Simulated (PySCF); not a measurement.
**C$_{3}$H$_{12}$OSi$_{2}$: NMR shielding calculation**

System: C$_{3}$H$_{12}$OSi$_{2}$.
Method: GIAO PBE0/pcSseg-1 NMR shielding, non-relativistic, gas phase (PySCF 2.14.0).

The geometry comes from this level: GFN2-xTB. It belongs to a series of runs on one base structure; here: PBE0/pcSseg-1; guess vsap. Figures and captions count atoms from 1; the log counts them from 0 in places.

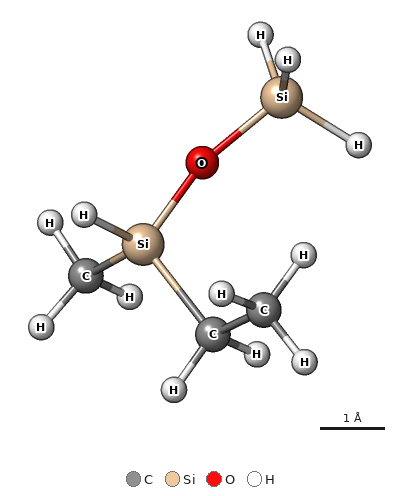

The structure (ball-and-stick view, seen at a tilt).

Key numbers:

- outcome: converged
- total energy: −775.316996 hartree
- HOMO: −7.88 eV
- LUMO: 0.40 eV
- dipole moment: 0.71 D
- isotropic shielding, C: 173.8 to 186.1 ppm
- isotropic shielding, Si: 351.0 to 394.4 ppm
- isotropic shielding, O: 319.0 ppm
- isotropic shielding, H: 26.5 to 32.0 ppm
- hardware: 1 CPU thread, shared host
- wall time: 40 s
- peak memory: 0.77 GiB

Remarks:

Settings noted for this run: PBE0/pcSseg-1; guess vsap.

The input:
```
{"job": {"kind": "nmr", "xc": "PBE0", "basis": "pcSseg-1", "pop": false, "scf": {"guess": "vsap"}}, "charge": 0, "multiplicity": 1}
C     -1.105567    -1.968230    -0.050656
C     -1.428761    -0.556598    -0.529165
Si    -0.238107     0.755569     0.171074
C     -0.620802     2.476840    -0.526221
O      1.285910     0.384896    -0.260668
Si     2.577222    -0.464728    -0.736153
H     -1.783557    -2.696011    -0.494780
H     -1.193925    -2.034705     1.031311
H     -0.087010    -2.236768    -0.323472
H     -2.455892    -0.315352    -0.251573
H     -1.394308    -0.540401    -1.620923
H     -0.234311     0.743062     1.639105
H      0.110277     3.202139    -0.183515
H     -1.599458     2.819148    -0.206087
H     -0.606206     2.486336    -1.612420
H      2.899405    -1.420309     0.323753
H      2.238156    -1.159113    -1.979531
H      3.628174     0.530543    -0.931257
```

The first line tells a small driver script what to run in PySCF; the rest is the geometry in Å.

Command:
```bash
OMP_NUM_THREADS=1 python <driver script> task.json out
```

Output:
```
final grid: 133152 points
cycle   1  E = -768.9739571151  dE =  4.603e+00  |g| = 4.324e+00  |ddm| = 2.756e+01
cycle   2  E = -758.1509114941  dE =  1.082e+01  |g| = 7.498e+00  |ddm| = 2.799e+01
cycle   3  E = -774.5340073921  dE = -1.638e+01  |g| = 1.908e+00  |ddm| = 5.894e+00
cycle   4  E = -775.1477601317  dE = -6.138e-01  |g| = 7.814e-01  |ddm| = 1.835e+00
cycle   5  E = -775.2929404228  dE = -1.452e-01  |g| = 3.420e-01  |ddm| = 9.183e-01
cycle   6  E = -775.3112694481  dE = -1.833e-02  |g| = 1.598e-01  |ddm| = 3.418e-01
cycle   7  E = -775.3168635055  dE = -5.594e-03  |g| = 2.342e-02  |ddm| = 1.381e-01
cycle   8  E = -775.3169792022  dE = -1.157e-04  |g| = 8.399e-03  |ddm| = 3.178e-02
cycle   9  E = -775.3169953652  dE = -1.616e-05  |g| = 1.788e-03  |ddm| = 8.396e-03
cycle  10  E = -775.3169960861  dE = -7.208e-07  |g| = 5.368e-04  |ddm| = 1.813e-03
cycle  11  E = -775.3169961503  dE = -6.419e-08  |g| = 7.270e-05  |ddm| = 5.116e-04
cycle  12  E = -775.3169961511  dE = -7.992e-10  |g| = 3.664e-05  |ddm| = 9.247e-05
cycle  13  E = -775.3169961514  dE = -3.186e-10  |g| = 9.866e-06  |ddm| = 3.491e-05
converged SCF energy = -775.3169961514

GIAO shielding tensors (ppm)
atom      isotropic    diamagn.    paramagn.     s11        s22        s33       span
  0 C      176.628     248.416     -71.789    170.079    173.274    186.529     16.450
  1 C      173.823     256.167     -82.344    166.413    174.162    180.895     14.481
  2 Si     351.012     881.341    -530.329    312.792    364.942    375.302     62.509
  3 C      186.067     254.941     -68.874    175.881    187.825    194.494     18.613
  4 O      318.951     400.842     -81.890    245.711    352.358    358.786    113.075
  5 Si     394.395     880.256    -485.861    355.343    362.591    465.250    109.907
  6 H       30.230      29.091       1.139     25.097     27.724     37.870     12.773
  7 H       30.667      31.177      -0.510     26.592     28.340     37.068     10.476
  8 H       30.589      32.553      -1.964     25.332     30.358     36.079     10.747
  9 H       31.289      32.339      -1.049     26.037     30.351     37.480     11.443
 10 H       30.891      33.587      -2.696     26.889     29.856     35.928      9.039
 11 H       26.634      31.335      -4.701     23.901     24.589     31.412      7.510
 12 H       31.295      30.293       1.002     26.993     28.710     38.182     11.189
 13 H       31.968      30.410       1.558     27.591     29.193     39.120     11.529
 14 H       31.481      31.519      -0.038     27.651     29.538     37.254      9.603
 15 H       26.516      29.883      -3.367     23.168     24.867     31.513      8.345
 16 H       26.529      30.256      -3.727     22.975     25.273     31.338      8.364
 17 H       26.555      28.894      -2.338     22.701     24.899     32.066      9.366
```

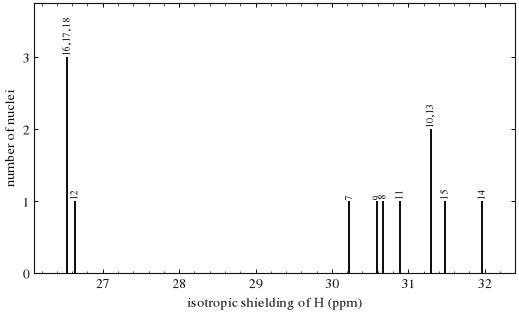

Isotropic shieldings of the hydrogen nuclei in this fixed geometry, labelled by atom number; shielding grows to the right, so chemical shift grows to the left. The least shielded is H16 (26.5 ppm), the most shielded H14 (32.0 ppm).

Hardware: one thread of Arm Neoverse N1. The machine was shared with other jobs.
